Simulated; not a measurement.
# GW calculation, with input and output: ZrS2

System: ZrS2 (3 atoms in the cell).
Method: DFT, HSE06, plane waves, PAW, no spin polarisation (unnamed code).

The structure was built on a prototype by a generator. Some settings of this run were made unusual or wrong on purpose. The geometry comes from this level: r2scan-rvv10. Figures and captions count atoms from 1; the log counts them from 0 in places.

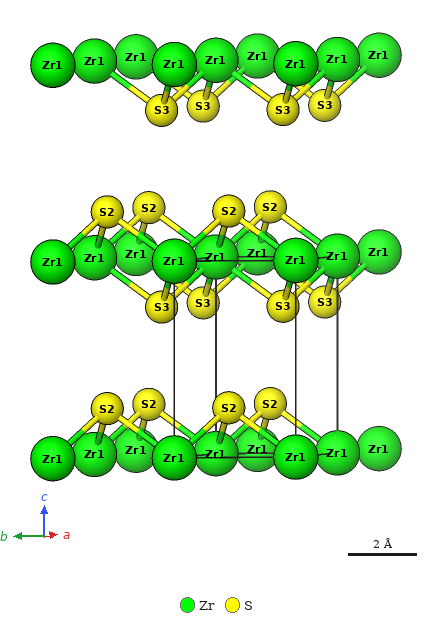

The input geometry (ball-and-stick view of the cell of the calculation, repeated 2 × 2 × 2, seen at an oblique angle; atoms are numbered from 1 in the order of the input). Near neighbours in the crystal (not all of them lie inside the picture): Zr has 6 S at 2.57 Å; S has 3 Zr at 2.57 Å.

What the run reported

```csv
quantity,value
outcome,converged
space group (tolerance 0.01 Å),P-3m1 (164)
electrons treated,24
free energy,−5996.2741 eV
Fermi energy,6.558 eV
gap on the k-point mesh,1.68 eV
quasiparticle gap on the mesh,2.23 eV
hardware,"4 threads of Arm Neoverse N1, 98 GiB of memory available, shared host"
wall time,38 s (CPU time 2 min)
peak memory,1.2 GiB
```

Some settings of this run were drawn to be unusual or wrong. It converged; results that depend on the unusual settings are not reference values. The GW levels are not extrapolated in basis or mesh.

The input
```yaml
crystal:
  lattice:
    - [3.6743990828, 0.0, 0.0]
    - [-1.8371995414, 3.1821229494, 0.0]
    - [0.0, 0.0, 5.8568562426]
  atoms:
    - { symbol: Zr, position: [0.0, 0.0, 0.0] }
    - { symbol: S, position: [0.3333333333, 0.6666666667, 0.2462324613] }
    - { symbol: S, position: [0.6666666667, 0.3333333333, 0.7537675387] }
kpoints:
  mp_grid: { grid: [6, 6, 2] }
hamiltonian:
  xc: hse06
scf:
  occupations: { method: fixed }
gw:
  n_empty_bands: 30
  ecut_chi: 10
  qp_bands: [v1, c1]
  qp_kpoints: band_edges
  screening: { model: contour_deformation }
```

Launch command:
```bash
dft run input.yaml --threads 4 --pin off --max-ram 3686MiB --backend cpu --events-out ev --progress --plain --runs-dir out
```

Log
```
Engine: dft, aarch64-unknown-linux-gnu
Pseudopotentials: kind: paw
Pseudopotential: Zr, paw, valence charge 12, recommended cutoff 420 eV (normal), Zr.paw
Pseudopotential: S, paw, valence charge 6, recommended cutoff 420 eV (normal), S.paw
Functional definition: HSE06
  parameter a = 0.25
  parameter omega = 0.11/bohr
  exchange = pbe_x - a*pbe_x_sr(omega) + a*exact_x_sr(omega)
  correlation = pbe_c
davidson cushion auto → on  (no smearing: the cushion is to keep the highest requested band from converging to the state above it; pin scf.eigensolver.cushion to override)
Crystal: 3 atoms, lattice volume = 68.481 Å³
Basis set: ecut = 420 eV, 1339 PW (Γ)
Bands: 16, of which v1, the nominal top of the filled ones, is band 12 counted from 1 (11 counted from 0)
Symmetry: 12 space group operations
Space group: P-3m1 (ITA 164), of the structure as read, at distance tolerance 4.1e-5 Å
k-points: 14 of 72
Non-local potential: Zr, projectors of the file, l = 0: 3, l = 1: 2, l = 2: 2, l = 3: 2
Non-local potential: S, projectors of the file, l = 0: 2, l = 1: 2, l = 2: 2
PAW form: soft (Blöchl's): semilocal exchange-correlation on the pseudo side does not see the compensation charge
PAW frozen core: Zr, regenerated for the run's functional, and the local potential with it (the file was generated under x = pbe(κ = 0.804, μ = 0.2195149727645171), c = pbe(β = 0.06672455060314922))
PAW frozen core: S, regenerated for the run's functional, and the local potential with it (the file was generated under x = pbe(κ = 0.804, μ = 0.2195149727645171), c = pbe(β = 0.06672455060314922))
PAW one-centre angular grid: Zr, 590 points (default); XC on 64 Gauss nodes
PAW one-centre angular grid: S, 110 points (default); XC on 64 Gauss nodes
Initial density: superposition of atomic densities (neutral atoms: chi_scale 0, normalization atom), corrected by the library's trained network
Initial wavefunctions: pseudopotential atomic-orbital guess
Functional: x = pbe(κ = 0.804, μ = 0.2195149727645171), c = pbe(β = 0.06672455060314922), warm-up for x = pbe(κ = 0.804, μ = 0.2195149727645171) + 0.25 (exact − pbe) at short range (hse, ω = 0.20786987370883472 Å⁻¹), c = pbe(β = 0.06672455060314922); HSE06 as pw.x's `hse` composes it (authors' and Libxc's form: `xc: wpbeh`)
SCF iter   1: F=—  HF=-5992.599212 eV  |F-HF|=—  |Δ(HF+E_count)|=         —  Δρ=1.50e-3  dr2=1.68e-3  ethr=1.77e-3  ⟨swp⟩=5.6  Hψ=978  notcnv=0
preconditioner: auto → none  [insulator: Δε(μ)=0.882 eV  Ē_g=7.785 eV  n_scr=22 (ndim 8)  ℏωp=17.9 eV  f_vac=0.015]
SCF iter   2: F=—  HF=-5992.599932 eV  |F-HF|=—  |Δ(HF+E_count)|=   7.19e-4  Δρ=7.00e-4  dr2=5.60e-4  ethr=6.98e-6  ⟨swp⟩=4.9  Hψ=850  notcnv=0  defer=3
SCF iter   3: F=—  HF=-5992.600000 eV  |F-HF|=—  |Δ(HF+E_count)|=   6.82e-5  Δρ=5.16e-4  dr2=2.99e-4  ethr=2.33e-6  ⟨swp⟩=4.0  Hψ=622  notcnv=0
iter 4 solved again at ethr=9.48e-8 eV; its pass at ethr=1.24e-6 eV (dr2=2.28e-5 eV) is discarded
SCF iter   4: F=-5992.600057 eV  HF=-5992.600026 eV  |F-HF|=3.15e-5  |Δ(HF+E_count)|=   2.56e-5  Δρ=2.20e-4  dr2=2.12e-5  ethr=9.48e-8  ⟨swp⟩=3.0  Hψ=1061  notcnv=0
SCF 1 stopped early in 4 iterations: F = -5992.600057 eV  dr2 = 2.12e-5
  greatest PAW one-centre occupation: 0.995 electrons in one spin orbital (limit 2), on the Zr atom at site 0 (counted from 0), in its partial waves of l = 0
Initial density: handed on by an earlier stage of this run
Initial wavefunctions: those handed on with the density
Functional: x = pbe(κ = 0.804, μ = 0.2195149727645171) + 0.25 (exact − pbe) at short range (hse, ω = 0.20786987370883472 Å⁻¹), c = pbe(β = 0.06672455060314922); HSE06 as pw.x's `hse` composes it (authors' and Libxc's form: `xc: wpbeh`)
Exchange kernel: α = 0.2500, screened, ω = 0.2079 Å⁻¹, Wigner–Seitz truncation, v(0) = 1019.8830 eV·Å³, q-mesh 6×6×2, nearest image of the exchange supercell L = 11.71 Å, pair-density grid 15×15×25, without the augmentation charges, whose exchange is taken in its separable form by FFT convolution over the k-point mesh (sized by the pseudopotential files, 24×24×40 at the most), smooth part of the exact exchange by density-matrix convolution
Frozen-core exchange: fock
SCF iter   1: F=—  HF=-5996.302832 eV  |F-HF|=—  |Δ(HF+E_count)|=         —  Δρ=8.68e-3  dr2=1.47e-1  ethr=8.85e-7  ⟨swp⟩=7.4  Hψ=1278  notcnv=0
preconditioner: auto → none  [insulator: Δε(μ)=1.865 eV  Ē_g=9.474 eV  n_scr=22 (ndim 8)  ℏωp=17.9 eV  f_vac=0.016]
SCF iter   2: F=—  HF=-5996.285350 eV  |F-HF|=—  |Δ(HF+E_count)|=   1.75e-2  Δρ=6.51e-3  dr2=1.03e-1  ethr=8.85e-7  ⟨swp⟩=6.9  Hψ=1187  notcnv=0
SCF iter   3: F=—  HF=-5996.264052 eV  |F-HF|=—  |Δ(HF+E_count)|=   2.13e-2  Δρ=1.77e-3  dr2=3.38e-3  ethr=8.85e-7  ⟨swp⟩=5.9  Hψ=1056  notcnv=0  defer=1
SCF iter   4: F=—  HF=-5996.274386 eV  |F-HF|=—  |Δ(HF+E_count)|=   1.03e-2  Δρ=1.26e-3  dr2=1.46e-3  ethr=8.85e-7  ⟨swp⟩=4.0  Hψ=873  notcnv=0
SCF iter   5: F=—  HF=-5996.273976 eV  |F-HF|=—  |Δ(HF+E_count)|=   4.10e-4  Δρ=3.36e-4  dr2=5.69e-5  ethr=8.85e-7  ⟨swp⟩=4.0  Hψ=764  notcnv=0
SCF iter   6: F=—  HF=-5996.274160 eV  |F-HF|=—  |Δ(HF+E_count)|=   1.84e-4  Δρ=1.43e-4  dr2=1.37e-5  ethr=1.51e-7  ⟨swp⟩=3.6  Hψ=702  notcnv=0
SCF iter   7: F=-5996.274156 eV  HF=-5996.274156 eV  |F-HF|=5.21e-8  |Δ(HF+E_count)|=   3.98e-6  Δρ=1.09e-5  dr2=1.01e-6  ethr=5.30e-8  ⟨swp⟩=3.0  Hψ=591  notcnv=0
SCF 2 stopped early in 7 iterations: F = -5996.274156 eV  dr2 = 1.01e-6
  greatest PAW one-centre occupation: 0.993 electrons in one spin orbital (limit 2), on the Zr atom at site 0 (counted from 0), in its partial waves of l = 0
hybrid outer 1: dexx = +1.261e-2 eV, tail = 1.01e-5 eV
Exchange kernel: α = 0.2500, screened, ω = 0.2079 Å⁻¹, Wigner–Seitz truncation, v(0) = 1019.8830 eV·Å³, q-mesh 6×6×2, nearest image of the exchange supercell L = 11.71 Å, pair-density grid 15×15×25, without the augmentation charges, whose exchange is taken in its separable form by FFT convolution over the k-point mesh (sized by the pseudopotential files, 24×24×40 at the most), smooth part of the exact exchange by density-matrix convolution
Frozen-core exchange: fock
SCF iter   1: F=—  HF=-5996.274066 eV  |F-HF|=—  |Δ(HF+E_count)|=         —  Δρ=3.27e-5  dr2=5.52e-7  ethr=2.10e-7  ⟨swp⟩=3.1  Hψ=572  notcnv=0
preconditioner: auto → none  [insulator: Δε(μ)=1.680 eV  Ē_g=9.272 eV  n_scr=22 (ndim 8)  ℏωp=17.9 eV  f_vac=0.016]
SCF iter   2: F=-5996.274066 eV  HF=-5996.274066 eV  |F-HF|=2.04e-8  |Δ(HF+E_count)|=   1.02e-7  Δρ=1.30e-5  dr2=7.19e-8  ethr=1.95e-9  ⟨swp⟩=4.0  Hψ=735  notcnv=0
SCF 3 converged in 2 iterations: F = -5996.274066 eV  dr2 = 7.19e-8
```

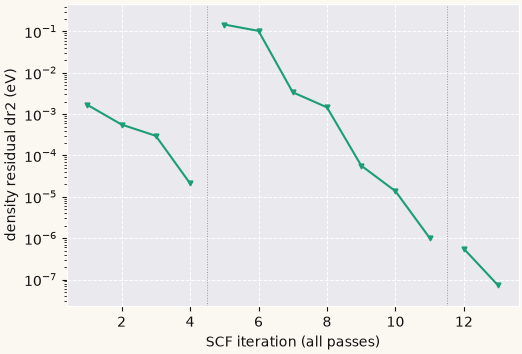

Convergence of the self-consistent field: density residual dr2 against the SCF iteration. The run starts with a semilocal functional; after that each stretch between dotted lines is one SCF of the hybrid functional between two exact rebuilds of the exchange operator by the outer loop. Early passes are stopped at a loose threshold. The passes take 4, 7 and 2 iterations.

```
hybrid outer 2: dexx = +2.029e-7 eV, tail = 1.53e-7 eV, Δε = 6.26e-4 eV (about 7.82e-5 eV left of the loop's levels)
NSCF: frozen V_eff on 14 k-points
Exchange-term sweep: 0 of 14 (spin, k) points
Exchange-term sweep: 1 of 14 (spin, k) points
Exchange-term sweep: 2 of 14 (spin, k) points
Exchange-term sweep: 3 of 14 (spin, k) points
Exchange-term sweep: 4 of 14 (spin, k) points
Exchange-term sweep: 5 of 14 (spin, k) points
Exchange-term sweep: 6 of 14 (spin, k) points
Exchange-term sweep: 7 of 14 (spin, k) points
Exchange-term sweep: 8 of 14 (spin, k) points
Exchange-term sweep: 9 of 14 (spin, k) points
Exchange-term sweep: 10 of 14 (spin, k) points
Exchange-term sweep: 11 of 14 (spin, k) points
Exchange-term sweep: 12 of 14 (spin, k) points
Exchange-term sweep: 13 of 14 (spin, k) points
Exchange-term sweep: 14 of 14 (spin, k) points
G₀W₀ screening: q 1/14
G₀W₀ screening: q 2/14 (q-point 11)
G₀W₀ screening: q 3/14 (q-point 12)
G₀W₀ screening: q 4/14 (q-point 3)
G₀W₀ screening: q 5/14 (q-point 4)
G₀W₀ screening: q 6/14 (q-point 5)
G₀W₀ screening: q 7/14 (q-point 6)
G₀W₀ screening: q 8/14 (q-point 9)
G₀W₀ screening: q 9/14 (q-point 10)
G₀W₀ screening: q 10/14 (q-point 7)
G₀W₀ screening: q 11/14 (q-point 8)
G₀W₀ screening: q 12/14 (q-point 13)
G₀W₀ screening: q 13/14 (q-point 14)
G₀W₀ screening: q 14/14 (q-point 2)
G₀W₀ self-energy: k 1/9
G₀W₀ self-energy: k 2/9
G₀W₀ self-energy: k 3/9
G₀W₀ self-energy: k 4/9
G₀W₀ self-energy: k 5/9
G₀W₀ self-energy: k 6/9
G₀W₀ self-energy: k 7/9
G₀W₀ self-energy: k 8/9
G₀W₀ self-energy: k 9/9
hybrid SCF converged: 2 outer / 9 inner (+4 warm-up), last move |dexx| = 2.03e-7 eV, tail = 1.53e-7 eV
Stability not checked: this state was not tested for a lower state beside it, because the functional holds exact exchange (a hybrid, or Hartree-Fock), whose exchange loop this test does not read (fock_operator; see scf.lower_state_search)
Free energy (F): -5996.274066 eV
Frozen-core exchange: fock
Harris-Foulkes:  -5996.274066 eV  (|F-HF|=2.04e-8)
Internal energy: -5996.274066 eV  (E = F + TS)
E sigma→0 (E₀):  -5996.274066 eV
Fermi energy:    6.557744 eV
--- Per-component energies (eV) ---
  E_band       = -205.910997
  E_kinetic    = 545.358028
  E_local      = -1293.171383  (includes V_loc(G=0)·N_el)
  E_nonlocal   = 132.921217
  E_hartree    = 449.963752
  E_xc         = -286.498975
  E_vxc        = -293.502044  (∫ρ·V_xc dr)
  E_exx        = -54.104827  (= α·E_x^exact, valence–valence)
  E_paw        = -4173.008398  (= ΣΔE_a)
  E_vpaw       = -89.230331  (= ΣTr[D̂ρ^β])
  E_aug_tail   = 0.000026  (compensation charges beyond the density's cutoff)
  E_ewald      = -1317.152711
  E_core_change = -0.580796  (= ΣΔE_core)
  E_smearing   = -0.000000  (= −TS)
  E_closure    = -0.000000  (closes the sum)
  Σ components = -5996.274066   (vs F -5996.274066, Δ=0.00e0)
--- Band table (eV; the first three rows and the last of 14) ---
  k-point 0: bands = ["-45.9161", "-22.5930", "-22.4133", "-22.4133", "-7.5835", "-5.9008", "1.6080", "3.3515", "3.3515", "6.3703", "6.3703", "6.5577", "8.9388", "8.9388"]
  k-point 1: bands = ["-45.9160", "-22.5930", "-22.4133", "-22.4133", "-7.2887", "-6.3490", "2.8708", "3.3983", "3.3983", "4.5748", "6.2153", "6.2153", "8.8975", "8.8975"]
  k-point 2: bands = ["-45.9107", "-22.5765", "-22.4921", "-22.4303", "-7.2766", "-5.9834", "2.0236", "3.1278", "3.5198", "4.8261", "5.7493", "6.4533", "8.9566", "9.6934"]
  k-point 13: bands = ["-45.8917", "-22.6251", "-22.6251", "-22.5182", "-6.1300", "-6.1300", "2.5885", "2.5885", "3.0721", "4.2307", "4.5186", "4.5186", "9.7727", "10.3886"]
  guard bands above this table: 2 of the run's 16 bands. The solve was not asked for them (output.publish_guard_bands: true or output.eigenvalues: true publishes all)
--- G₀W₀: contour deformation, 6 samples at zero and on the imaginary axis and 1 off it, 72 q-points, 30 empty bands' worth ---
  eigenvalues of the whole cell's RPA ε∞ on this k-mesh (on a slab, of 1 + 4πα/V) = 4.8672, 8.9384, 8.9384; static W/v taken at q = 0 is 0.150568
  gw.qp_kpoints: band_edges: 9 of 14 stored k-points solved, in 1 pass; an edge of the gap read off the rows below is read off those points alone
    valence top: of the k-points left out ik 8 came nearest to being solved in a further pass, in band 12 (counted from 1, as in the quasiparticle table): it holds the edge there only if its correction is more favourable than any solved in that band by at least 0.638 eV; those differ by 0.083 eV
    conduction bottom: of the k-points left out ik 11 came nearest to being solved in a further pass, in band 13 (counted from 1, as in the quasiparticle table): it holds the edge there only if its correction is more favourable than any solved in that band by at least 0.782 eV; those differ by 0.266 eV
    ik  band        ε_KS         Σx   Σc(E_QP)       V_xc       Z   E_QP_lin       E_QP  E_QP is
     0    12      6.5577   -18.0185     2.3995   -16.1368  0.8160     7.0724     7.0756  root
     0    13      8.9388   -10.0281    -3.6853   -15.0309  0.8094    10.2885    10.2563  root
     1    12      6.2153   -18.1419     2.3274   -16.3015  0.8196     6.6995     6.7022  root
     1    13      8.8975    -9.9422    -3.6789   -14.9250  0.8098    10.2325    10.2014  root
     2    12      6.4533   -18.1175     2.4163   -16.2064  0.8154     6.9554     6.9585  root
     2    13      8.9566    -9.9105    -3.5622   -14.6657  0.8101    10.1752    10.1495  root
     3    12      5.6721   -17.7569     2.3199   -15.9563  0.8134     6.1881     6.1914  root
     3    13      8.8919    -9.7888    -3.5584   -14.5330  0.8109    10.1025    10.0776  root
     4    12      5.4032   -17.6380     2.5763   -15.5115  0.8028     5.8499     5.8530  root
     4    13      8.5849    -9.7334    -3.3710   -14.1857  0.8129     9.6849     9.6661  root
     5    12      5.5826   -17.9485     2.6277   -15.7632  0.8064     6.0222     6.0251  root
     5    13      8.4747    -9.4354    -3.4223   -13.9389  0.8135     9.5744     9.5558  root
     6    12      5.0658   -18.1299     2.7114   -15.8581  0.8061     5.5026     5.5055  root
     6    13      8.4013    -9.8088    -3.2606   -14.1212  0.8143     9.4700     9.4531  root
     7    12      5.6356   -18.1573     2.6355   -15.9928  0.8080     6.1035     6.1066  root
     7    13      8.2377    -9.4076    -3.3587   -13.8339  0.8144     9.3226     9.3053  root
     9    12      5.6918   -17.9916     2.6199   -15.8076  0.8080     6.1249     6.1276  root
     9    13      9.5000    -9.9620    -3.5588   -14.6187  0.8068    10.6214    10.5979  root
```
